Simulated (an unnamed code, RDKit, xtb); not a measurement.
# C6H10F2: ranking a sample of isomers, part 2 of 2

Which of a sample of isomers of C6H10F2 is the most stable in the gas at 298.15 K, and what are its properties? The sample is small against all isomers, and the most stable one of this formula need not be in it.

xtb, the unnamed code and PySCF; isolated molecules.

## Step 9: Last filter: a higher level

Each finalist gets a single point at CCSD(T)/def2-SVP + MP2/def2-TZVPP - MP2/def2-SVP.

c006a, CCSD(T)/def2-SVP:

Contents of input.yaml:

```yaml
crystal:
  periodic: [false, false, false]
  atoms:
    - symbol: C
      position_ang: [-0.292634, 0.809802, 1.223697]
    - symbol: C
      position_ang: [-0.495145, 0.760746, -0.282428]
    - symbol: C
      position_ang: [0.723661, 0.149144, -0.986727]
    - symbol: C
      position_ang: [1.088011, -1.219919, -0.394772]
    - symbol: C
      position_ang: [1.305479, -1.137292, 1.122916]
    - symbol: C
      position_ang: [0.088497, -0.529718, 1.833824]
    - symbol: F
      position_ang: [-1.425624, 1.286744, 1.826997]
    - symbol: F
      position_ang: [0.701478, 1.722010, 1.505783]
    - symbol: H
      position_ang: [-0.699800, 1.784756, -0.632603]
    - symbol: H
      position_ang: [-1.398526, 0.158751, -0.476094]
    - symbol: H
      position_ang: [1.579803, 0.836258, -0.874717]
    - symbol: H
      position_ang: [0.526022, 0.065089, -2.067475]
    - symbol: H
      position_ang: [1.991585, -1.616821, -0.885993]
    - symbol: H
      position_ang: [0.275457, -1.939001, -0.609165]
    - symbol: H
      position_ang: [1.520789, -2.134407, 1.539505]
    - symbol: H
      position_ang: [2.188618, -0.509870, 1.332818]
    - symbol: H
      position_ang: [0.276628, -0.374162, 2.907841]
    - symbol: H
      position_ang: [-0.786038, -1.195494, 1.744755]
basis:
  gaussian: {orbitals: def2-SVP}
correlation: {method: ccsd_t, frozen_orbitals: {F: 1, C: 1, H: 0}}
```

Command:

```
$ dft run input.yaml --threads 4 --pin off --max-ram 7830MiB --events-out events.jsonl --progress --plain --runs-dir runs
```

The program printed, cut to the lines that bear on the results:

```text
Warning: RAYON_NUM_THREADS=4 ignored (pool sized by the plan → 4); use --threads N
Functional definition: HF
  name "HF"
[...]
1655 factors; integrals over basis functions are off by at most 1.4e-3 eV
[...]
mean field -11744.58615777 eV, -431.6055805315 hartree, gradient 1.6e-6 eV, S^2 0.000000; 0 other end points of the search recorded, 0 dependent functions left out
8 core orbitals not correlated: weight in the atoms' cores, before any rotation towards them, 1.000 or more for the frozen orbitals, at most 0.000 for the correlated occupied ones
reference -11744.58615777 eV, -431.6055805315 hartree; 24, 24 occupied and 130, 130 virtual orbitals, 1655 factors
second order -32.78359465 eV of doubles, -0.00000000 eV of singles
cycle   1  -33.78499730 eV  change    -1.0e0 eV  update   1.1e-1
[...]
cycle   8  -34.71154692 eV  change    4.4e-5 eV  update   3.7e-5
perturbative correction -0.96797183 eV, -0.0355723087 hartree
Total energy: -11780.26567652 eV, -432.9167786613 hartree
```

Run time: 77 s. Hardware: 4 threads of Arm Neoverse V1, shared host; peak memory 2 GiB.

## Step 10: c006a at MP2/def2-TZVPP

Contents of input.yaml:

```yaml
crystal:
  periodic: [false, false, false]
  atoms:
    - {symbol: C, position_ang: [-0.292634, 0.809802, 1.223697]}
    - {symbol: C, position_ang: [-0.495145, 0.760746, -0.282428]}
    - {symbol: C, position_ang: [0.723661, 0.149144, -0.986727]}
    - {symbol: C, position_ang: [1.088011, -1.219919, -0.394772]}
    - {symbol: C, position_ang: [1.305479, -1.137292, 1.122916]}
    - {symbol: C, position_ang: [0.088497, -0.529718, 1.833824]}
    - {symbol: F, position_ang: [-1.425624, 1.286744, 1.826997]}
    - {symbol: F, position_ang: [0.701478, 1.722010, 1.505783]}
    - {symbol: H, position_ang: [-0.699800, 1.784756, -0.632603]}
    - {symbol: H, position_ang: [-1.398526, 0.158751, -0.476094]}
    - {symbol: H, position_ang: [1.579803, 0.836258, -0.874717]}
    - {symbol: H, position_ang: [0.526022, 0.065089, -2.067475]}
    - {symbol: H, position_ang: [1.991585, -1.616821, -0.885993]}
    - {symbol: H, position_ang: [0.275457, -1.939001, -0.609165]}
    - {symbol: H, position_ang: [1.520789, -2.134407, 1.539505]}
    - {symbol: H, position_ang: [2.188618, -0.509870, 1.332818]}
    - {symbol: H, position_ang: [0.276628, -0.374162, 2.907841]}
    - {symbol: H, position_ang: [-0.786038, -1.195494, 1.744755]}
basis:
  gaussian: {orbitals: def2-TZVPP}
correlation: {method: mp2, frozen_orbitals: {F: 1, C: 1, H: 0}}
```

Command:

```
$ dft run input.yaml --threads 4 --pin off --max-ram 7830MiB --events-out events.jsonl --progress --plain --runs-dir runs
```

The program printed:

```text
Warning: RAYON_NUM_THREADS=4 ignored (pool sized by the plan → 4); use --threads N
[... 2 set-up lines as earlier in the session ...]
  exchange = exact_x
  correlation = 0
2336 factors; integrals over basis functions are off by at most 9.5e-4 eV
mean field evaluation 1: about -11752.1612 eV, gradient 4.8e1 eV
mean field evaluation 2: about -11752.5064 eV, gradient 4.8e1 eV
mean field evaluation 4: about -11758.1270 eV, gradient 5.2e0 eV
mean field evaluation 8: about -11758.2135 eV, gradient 3.3e-1 eV
mean field -11758.21377075 eV, -432.1063860716 hartree, gradient 2.4e-6 eV, S^2 0.000000; 0 other end points of the search recorded, 0 dependent functions left out
8 core orbitals not correlated: weight in the atoms' cores, before any rotation towards them, 1.000 or more for the frozen orbitals, at most 0.000 for the correlated occupied ones
reference -11758.21377075 eV, -432.1063860716 hartree; 24, 24 occupied and 356, 356 virtual orbitals, 2336 factors
second order -41.21991672 eV of doubles, -0.00000000 eV of singles
Total energy: -11799.43368747 eV, -433.6211900712 hartree
```

Wall time 14 s (4 threads of Arm Neoverse V1, shared host); peak memory 1.8 GiB.

## Step 11: c787a at CCSD(T)/def2-SVP

Contents of input.yaml:

```yaml
basis:
  gaussian:
    orbitals: def2-SVP
crystal:
  periodic: [false, false, false]
  atoms:
    - {symbol: C, position_ang: [-1.448276, 0.020901, -1.568722]}
    - {symbol: C, position_ang: [-0.860364, -1.276649, -2.115488]}
    - {symbol: C, position_ang: [0.612321, -1.448086, -1.723958]}
    - {symbol: C, position_ang: [0.792668, -1.349014, -0.203611]}
    - {symbol: C, position_ang: [0.204217, -0.039792, 0.335982]}
    - {symbol: C, position_ang: [-1.257876, 0.135623, -0.063738]}
    - {symbol: F, position_ang: [-2.802023, 0.070463, -1.865879]}
    - {symbol: F, position_ang: [-1.702487, 1.378236, 0.362439]}
    - {symbol: H, position_ang: [-0.973529, 0.899369, -2.044321]}
    - {symbol: H, position_ang: [-1.457960, -2.113246, -1.711936]}
    - {symbol: H, position_ang: [-0.993026, -1.293624, -3.208912]}
    - {symbol: H, position_ang: [1.219777, -0.666645, -2.215847]}
    - {symbol: H, position_ang: [0.989175, -2.413795, -2.097549]}
    - {symbol: H, position_ang: [0.292261, -2.207367, 0.280569]}
    - {symbol: H, position_ang: [1.858639, -1.419772, 0.066365]}
    - {symbol: H, position_ang: [0.281592, 0.016661, 1.433385]}
    - {symbol: H, position_ang: [0.768309, 0.820968, -0.064966]}
    - {symbol: H, position_ang: [-1.893465, -0.627281, 0.423380]}
correlation:
  method: ccsd_t
  frozen_orbitals: {F: 1, C: 1, H: 0}
```

Command:

```
$ dft run input.yaml --threads 4 --pin off --max-ram 7830MiB --events-out events.jsonl --progress --plain --runs-dir runs
```

The program printed, cut to the lines that bear on the results:

```text
Warning: RAYON_NUM_THREADS=4 ignored (pool sized by the plan → 4); use --threads N
[... 2 set-up lines as earlier in the session ...]
[...]
1654 factors; integrals over basis functions are off by at most 1.4e-3 eV
[...]
mean field -11744.08816969 eV, -431.5872798073 hartree, gradient 2.9e-6 eV, S^2 0.000000; 0 other end points of the search recorded, 0 dependent functions left out
8 core orbitals not correlated: weight in the atoms' cores, before any rotation towards them, 1.000 or more for the frozen orbitals, at most 0.000 for the correlated occupied ones
reference -11744.08816969 eV, -431.5872798073 hartree; 24, 24 occupied and 130, 130 virtual orbitals, 1654 factors
second order -32.70573082 eV of doubles, -0.00000000 eV of singles
cycle   1  -33.74412446 eV  change    -1.0e0 eV  update   1.1e-1
[...]
cycle   8  -34.67124693 eV  change    3.9e-5 eV  update   2.7e-5
perturbative correction -0.95696424 eV, -0.0351677872 hartree
Total energy: -11779.71638086 eV, -432.8965924182 hartree
```

Wall time 77 s (4 threads of Arm Neoverse V1, shared host); peak memory 2 GiB.

## Step 12: Free energies and the winner

Energies in kcal/mol from c006a; G adds the thermal terms to the CCSD(T)/def2-SVP + MP2/def2-TZVPP - MP2/def2-SVP energy. The columns left of the relaxed level are at the tight-binding geometries.

```csv
label,SMILES,spin,GFN2-xTB,HF/STO-3G,r2SCAN-D4/def2-SVP,B3LYP/def2-SVP,HF/def2-SVP,MP2/def2-SVP,CCSD(T)/def2-SVP + MP2/def2-TZVPP - MP2/def2-SVP,G,share at equilibrium,T1
c006a,FC1(F)CCCCC1,singlet,0.0,0.0,0.0,0.0,0.0,0.0,0.0,0.0,100.0 %,0.009
c903a,C[C@@]1(F)CC[C@@H](F)C1,singlet,4.4,11.0,13.1,11.9,11.7,12.8,9.4,7.8,< 0.1 %,0.010
c787a,F[C@@H]1CCCC[C@H]1F,singlet,6.4,10.6,13.0,11.4,11.5,13.3,10.3,10.5,< 0.1 %,0.009
```

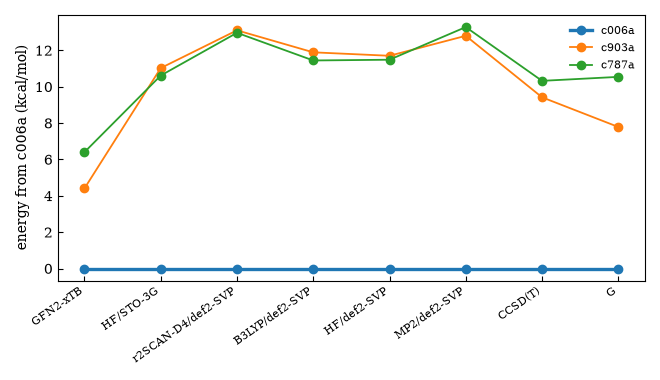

The finalists at each level, measured from c006a.

Lowest found: c006a, `FC1(F)CCCCC1`, a singlet. Some bond lengths: C1–C2 1.520 Å, C2–C3 1.535 Å, C3–C4 1.535 Å, C4–C5 1.535 Å, C1–C6 1.520 Å, C5–C6 1.535 Å, C1–F7 1.369 Å, C1–F8 1.378 Å, C2–H9 1.101 Å, C2–H10 1.103 Å, C3–H11 1.103 Å, C3–H12 1.102 Å, C4–H13 1.102 Å, C4–H14 1.106 Å, C5–H15 1.102 Å, C5–H16 1.103 Å. Some angles: C1–C2–C3 111.2°, C2–C1–C6 113.7°, C2–C1–F7 109.7°, C2–C1–F8 108.7°, C6–C1–F7 109.7°, C6–C1–F8 108.7°, F7–C1–F8 106.0°, C2–C3–C4 111.5°, C3–C4–C5 111.5°, C4–C5–C6 111.5°.

```xyz
18

C    -0.2926    0.8098    1.2237
C    -0.4951    0.7607   -0.2824
C     0.7237    0.1491   -0.9867
C     1.0880   -1.2199   -0.3948
C     1.3055   -1.1373    1.1229
C     0.0885   -0.5297    1.8338
F    -1.4256    1.2867    1.8270
F     0.7015    1.7220    1.5058
H    -0.6998    1.7848   -0.6326
H    -1.3985    0.1588   -0.4761
H     1.5798    0.8363   -0.8747
H     0.5260    0.0651   -2.0675
H     1.9916   -1.6168   -0.8860
H     0.2755   -1.9390   -0.6092
H     1.5208   -2.1344    1.5395
H     2.1886   -0.5099    1.3328
H     0.2766   -0.3742    2.9078
H    -0.7860   -1.1955    1.7448
```

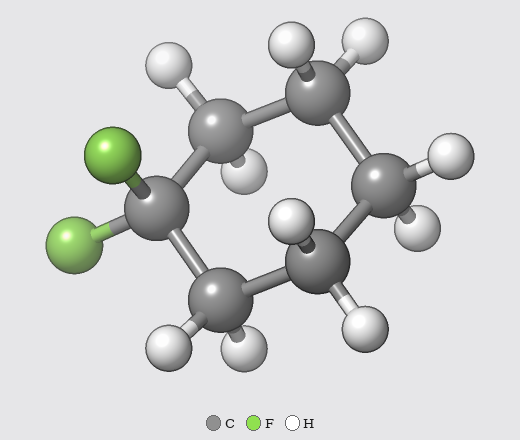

The lowest structure found, seen from a chosen angle (carbon grey, fluorine green, hydrogen white).

## Step 13: Results

This closing draws on all 2 parts.

```
                                 quantity                                                                     value
                   lowest structure found                                                     FC1(F)CCCCC1, singlet
                            next finalist                C[C@@]1(F)CC[C@@H](F)C1, singlet, 7.8 kcal/mol higher in G
share at equilibrium, among the finalists                                                                   100.0 %
                                   funnel  44 starts, 42 minima at GFN2-xTB, 13 screening runs, 4 relaxed, 3 ranked
```

`FC1(F)CCCCC1` comes out lowest. The margin of 7.8 kcal/mol over the next finalist is beyond the usual error of the last level; it says nothing of structures that weren't ranked. GFN2-xTB, HF/STO-3G, r2SCAN-D4/def2-SVP, B3LYP/def2-SVP, HF/def2-SVP and MP2/def2-SVP already put its bonding pattern lowest among the structures in one piece. One minimum inside the window was never screened. The search is not exhaustive (a finite list of starts, one conformer a finalist), so a lower isomer can't be ruled out. Only 14 drawn patterns were tried, so whole families of isomers are missing, and the result ranks this sample alone.
